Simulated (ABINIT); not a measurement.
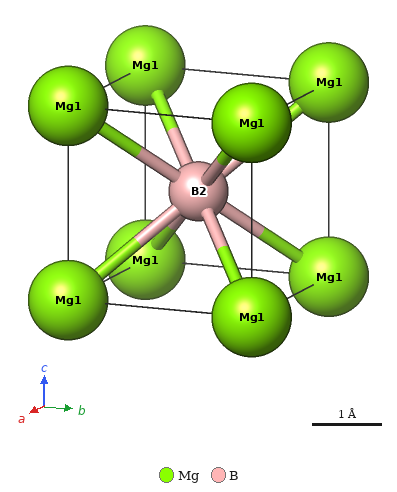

Fig. 1: The input geometry (ball-and-stick view of the cell of the calculation, seen slightly off an axis; atoms are numbered from 1 in the order of the input). An atom can appear more than once, as a periodic image. Near neighbours in the periodic cell (some may lie outside the picture): Mg has 8 B at 2.51 Å; B has 8 Mg at 2.51 Å.

# Optical-spectrum calculation, with input and output: MgB (part 1 of 2)

System: MgB (Pm-3m, 2 atoms in the cell).
Method: Kohn-Sham DFT of a periodic cell, PBEsol, PseudoDojo NC SR PBEsol v0.4.1 standard, no spin polarisation (ABINIT 10.8.3).

The structure was built on a prototype by a generator; it need not be a known phase.

## Input
```
# Datasets
ndtset 3

# Pseudopotentials
pp_dirpath "./"
pseudos "Mg.upf, B.upf"

# Structure
structure "poscar:POSCAR"
natom 2

# Plane-wave basis
ecut 1034.032677 eV

# k points
ngkpt 4 4 4
nshiftk 1
shiftk 0.5 0.5 0.5
istwfk *1

# Exchange and correlation
ixc -116133

# Bands and occupations
occopt 3
tsmear 0.05 eV

# SCF cycle
nstep 80
diemac 12.0

# Output
iomode 3
prteig 0
prtebands 0

# Dataset 1: ground state
nband1 11
tolvrs1 1.0e-12
prtden1 1
prtwf1 0
kptopt1 1

# Dataset 2: empty bands at fixed density
iscf2 -3
getden2 1
nband2 22
nbdbuf2 4
tolwfr2 1.0e-12
nstep2 120
prtden2 0
kptopt2 1

# Dataset 3: wave functions and velocity matrix elements in the full zone
optdriver3 8
wfk_task3 "wfk_optics_fullbz"
getwfk3 2
nband3 18
kptopt3 1
prtevk3 1
inclvkb3 2
```

## File POSCAR
```
MgB
1.0
    2.8951500000      0.0000000000      0.0000000000
    0.0000000000      2.8951500000      0.0000000000
    0.0000000000      0.0000000000      2.8951500000
Mg B
1 1
Direct
    0.0000000000      0.0000000000      0.0000000000  Mg
    0.5000000000      0.5000000000      0.5000000000  B
```

## File optic.abi
```
&FILES
 ddkfile_1 = 'runo_DS3_1_EVK.nc',
 ddkfile_2 = 'runo_DS3_2_EVK.nc',
 ddkfile_3 = 'runo_DS3_3_EVK.nc',
 wfkfile = 'runo_DS3_WFK.nc'
/
&PARAMETERS
 broadening = 0.005512,
 domega = 0.002,
 maxomega = 0.8,
 scissor = 0.000000,
 tolerance = 0.002
/
&COMPUTATIONS
 num_lin_comp = 1,
 lin_comp = 11,
 num_nonlin_comp = 0
/
```

Launched with:
```bash
abinit run.abi > log 2>&1
optic optic.abi > optic.log 2>&1
```

## The program's output
```
.Version 10.8.3 of ABINIT
 DATASET    1 : space group Pm -3 m (#221); Bravais cP (primitive cubic)
================================================================================
 Values of the parameters that define the memory need for DATASET  1.
     intxc =       0    ionmov =       0      iscf =       7    lmnmax =       4
     lnmax =       4     mgfft =      32  mpssoang =       2    mqgrid =    3001
     natom =       2  nloc_mem =       1    nspden =       1   nspinor =       1
    nsppol =       1      nsym =      48    n1xccc =    2501    ntypat =       2
    occopt =       3   xclevel =       2
       mpw =        1836          nfft =       32768          nkpt =           4
================================================================================
================================================================================

 DATASET    2 : space group Pm -3 m (#221); Bravais cP (primitive cubic)
================================================================================
 Values of the parameters that define the memory need for DATASET  2.
     intxc =       0    ionmov =       0      iscf =      -3    lmnmax =       4
     lnmax =       4     mgfft =      32  mpssoang =       2    mqgrid =    3001
     natom =       2  nloc_mem =       1    nspden =       1   nspinor =       1
    nsppol =       1      nsym =      48    n1xccc =    2501    ntypat =       2
    occopt =       3   xclevel =       2
       mpw =        1836          nfft =       32768          nkpt =           4
================================================================================
================================================================================

 DATASET    3 : space group Pm -3 m (#221); Bravais cP (primitive cubic)
================================================================================
 Values of the parameters that define the memory need for DATASET  3.
     intxc =       0    ionmov =       0      iscf =       7    lmnmax =       4
     lnmax =       4     mgfft =      32  mpssoang =       2    mqgrid =    3001
     natom =       2  nloc_mem =       1    nspden =       1   nspinor =       1
    nsppol =       1      nsym =      48    n1xccc =    2501    ntypat =       2
    occopt =       3   xclevel =       2
       mpw =        1836          nfft =       32768          nkpt =           4
================================================================================
================================================================================

--------------------------------------------------------------------------------
------------- Echo of variables that govern the present computation ------------
--------------------------------------------------------------------------------
 -outvars: echo values of preprocessed input variables --------
            acell      1.0000000000E+00  1.0000000000E+00  1.0000000000E+00 Bohr
              amu      2.43050000E+01  1.08110000E+01
           diemac      1.20000000E+01
             ecut      3.80000000E+01 Hartree
           getden1          0
           getden2          1
           getden3          0
           getwfk1          0
           getwfk2          0
           getwfk3          2
             iscf1          7
             iscf2         -3
             iscf3          7
              ixc     -116133
           jdtset        1    2    3
         kptrlatt        4    0    0      0    4    0      0    0    4
          kptrlen      2.18841624E+01
            natom           2
            nband1         11
            nband2         22
            nband3         18
           nbdbuf1          0
           nbdbuf2          4
           nbdbuf3          0
           ndtset           3
            ngfft          32      32      32
             nkpt           4
            nstep1         80
            nstep2        120
            nstep3         80
             nsym          48
           ntypat           2
           occopt           3
        optdriver1          0
        optdriver2          0
        optdriver3          8
           prtden1          1
           prtden2          0
           prtden3          1
        prtebands           0
           prteig           0
           prtevk1          0
           prtevk2          0
           prtevk3          1
            prtwf1          0
            prtwf2          1
            prtwf3          1
            rprim      5.4710405934E+00  0.0000000000E+00  0.0000000000E+00
                       0.0000000000E+00  5.4710405934E+00  0.0000000000E+00
                       0.0000000000E+00  0.0000000000E+00  5.4710405934E+00
           shiftk      5.00000000E-01  5.00000000E-01  5.00000000E-01
          spgroup         221
           tolvrs1     1.00000000E-12
           tolvrs2     0.00000000E+00
           tolvrs3     0.00000000E+00
           tolwfr1     0.00000000E+00
           tolwfr2     1.00000000E-12
           tolwfr3     0.00000000E+00
           tsmear      1.83746611E-03 Hartree
            typat      1  2
         wfk_task1          0
         wfk_task2          0
         wfk_task3          7
           xangst      0.0000000000E+00  0.0000000000E+00  0.0000000000E+00
                       1.4475750000E+00  1.4475750000E+00  1.4475750000E+00
            xcart      0.0000000000E+00  0.0000000000E+00  0.0000000000E+00
                       2.7355202967E+00  2.7355202967E+00  2.7355202967E+00
             xred      0.0000000000E+00  0.0000000000E+00  0.0000000000E+00
                       5.0000000000E-01  5.0000000000E-01  5.0000000000E-01
            znucl       12.00000    5.00000

================================================================================

 chkinp: Checking input parameters for consistency, jdtset=   1.

 chkinp: Checking input parameters for consistency, jdtset=   2.

 chkinp: Checking input parameters for consistency, jdtset=   3.

================================================================================
== DATASET  1 ==================================================================

--- !DatasetInfo
iteration_state: {dtset: 1, }
dimensions: {natom: 2, nkpt: 4, mband: 11, nsppol: 1, nspinor: 1, nspden: 1, mpw: 1836, }
cutoff_energies: {ecut:  38.0, pawecutdg:  -1.0, }
electrons: {nelect:   1.30000000E+01, charge:   0.00000000E+00, occopt:   3.00000000E+00, tsmear:   1.83746611E-03, }
meta: {optdriver: 0, ionmov: 0, optcell: 0, iscf: 7, paral_kgb: 0, }
...

 Real(R)+Recip(G) space primitive vectors, cartesian coordinates (Bohr,Bohr^-1):
 R(1)=  5.4710406  0.0000000  0.0000000  G(1)=  0.1827806  0.0000000  0.0000000
 R(2)=  0.0000000  5.4710406  0.0000000  G(2)=  0.0000000  0.1827806  0.0000000
 R(3)=  0.0000000  0.0000000  5.4710406  G(3)=  0.0000000  0.0000000  0.1827806
 Unit cell volume ucvol=  1.6376075E+02 bohr^3
 Angles (23,13,12)=  9.00000000E+01  9.00000000E+01  9.00000000E+01 degrees

 getcut: wavevector=  0.0000  0.0000  0.0000  ngfft=  32  32  32
         ecut(hartree)=     38.000   => boxcut(ratio)=   2.10777

--- Pseudopotential description ------------------------------------------------
- pspini: atom type   1  psp file is ./Mg.upf
  12.00000  10.00000  180301                  znucl, zion, pspdat
12 -116133 1 -1 1510                          pspcod,pspxc,lmax,lloc,mmax
     nproj     2     2

- pspini: atom type   2  psp file is ./B.upf
   5.00000   3.00000  180301                  znucl, zion, pspdat
12 -116133 1 -1 1534                          pspcod,pspxc,lmax,lloc,mmax
     nproj     2     2

   1.60989570E+02                                ecore*ucvol(ha*bohr**3)
--------------------------------------------------------------------------------

================================================================================

--- !BeginCycle
iteration_state: {dtset: 1, }
solver: {iscf: 7, nstep: 80, nline: 4, wfoptalg: 0, }
tolerances: {tolvrs: 1.00E-12, }
...

     iter   Etot(hartree)      deltaE(h)  residm     vres2
 ETOT  1  -62.171752426140    -6.217E+01 5.278E-02 4.048E+01
 ETOT  2  -62.191862394795    -2.011E-02 1.556E-04 8.497E-01
 ETOT  3  -62.191984991387    -1.226E-04 1.931E-05 1.407E-02
 ETOT  4  -62.191986452282    -1.461E-06 5.703E-07 2.690E-04
 ETOT  5  -62.191986564303    -1.120E-07 4.086E-08 7.813E-06
 ETOT  6  -62.191986566200    -1.897E-09 2.042E-09 2.074E-08
 ETOT  7  -62.191986566205    -4.867E-12 1.515E-10 2.083E-10
 ETOT  8  -62.191986566204     4.690E-13 9.536E-12 2.478E-13

 At SCF step    8       vres2   =  2.48E-13 < tolvrs=  1.00E-12 =>converged.

 Cartesian components of stress tensor (hartree/bohr^3)
  sigma(1 1)=  8.30501553E-06  sigma(3 2)=  0.00000000E+00
  sigma(2 2)=  8.30501553E-06  sigma(3 1)=  0.00000000E+00
  sigma(3 3)=  8.30501553E-06  sigma(2 1)=  0.00000000E+00
```

Timing: the ABINIT run behind this (2 atoms in its input) took 4.3 s on one thread of Intel Xeon 6975P-C (Granite Rapids). The host was shared with other jobs.
